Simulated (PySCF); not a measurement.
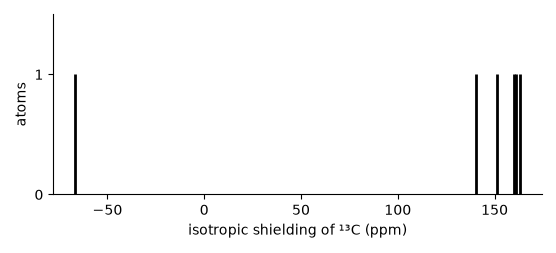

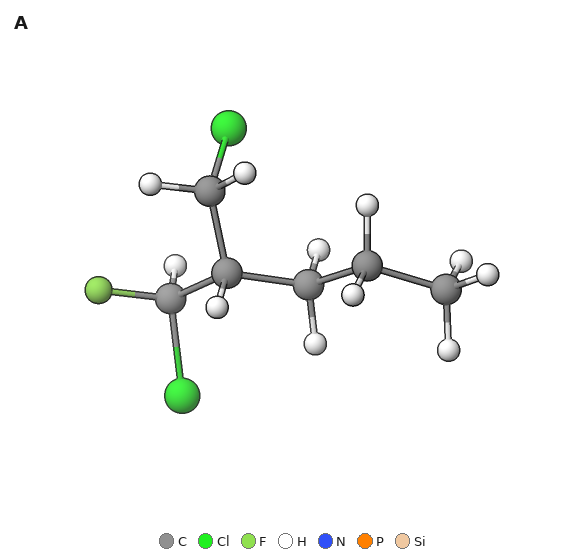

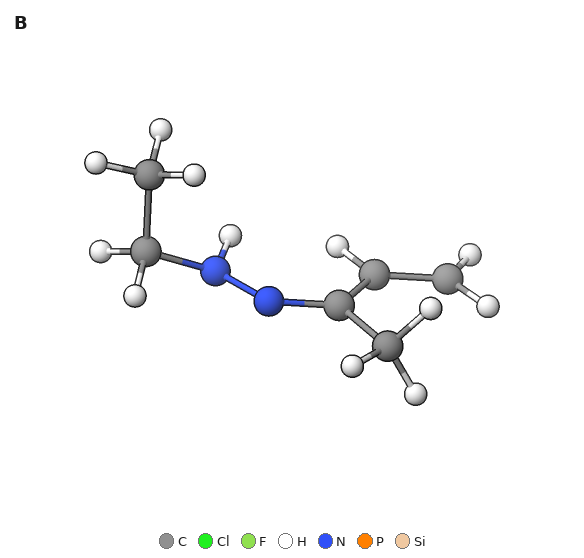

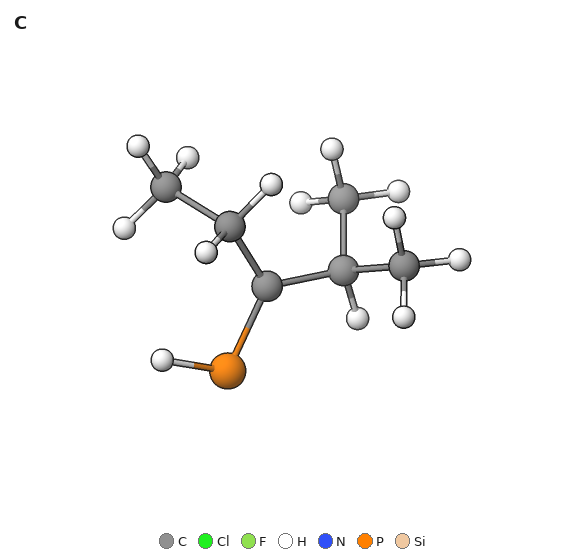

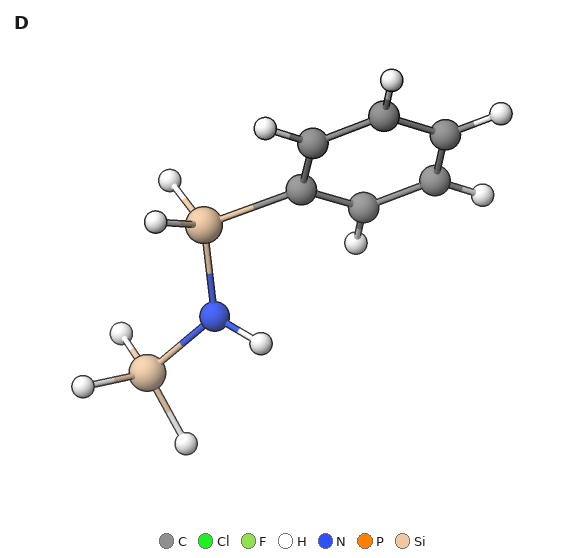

The sticks are computed shieldings of one of the molecules, for one fixed geometry (GFN2-xTB) with near-equal lines merged to their mean. Low shielding means a high chemical shift. Method: GIAO PBE0/pcSseg-1 NMR shielding, non-relativistic, gas phase (PySCF 2.14.0).

Question: Which molecule gives this pattern?

Answer: C, `[H]/P=C(\CC)C(C)C`. Its 6 C atoms give lines at −66.6, 140.6, 151.4, 160.0, 160.9, 162.9 ppm.

The geometry is semi-empirical. Around P, Si such bond lengths and angles can be off by a tenth of an ångström or more and by several degrees, and values that hang on the shape move with them.

Timing: 4 timed runs behind this (PBE0/pcSseg-1 NMR shielding; inputs of 20 atoms) took 32 to 48 s of wall time each, on one thread of Arm Neoverse V1 or Arm Neoverse V2 (where recorded). Some hosts were shared, so the times are rough.
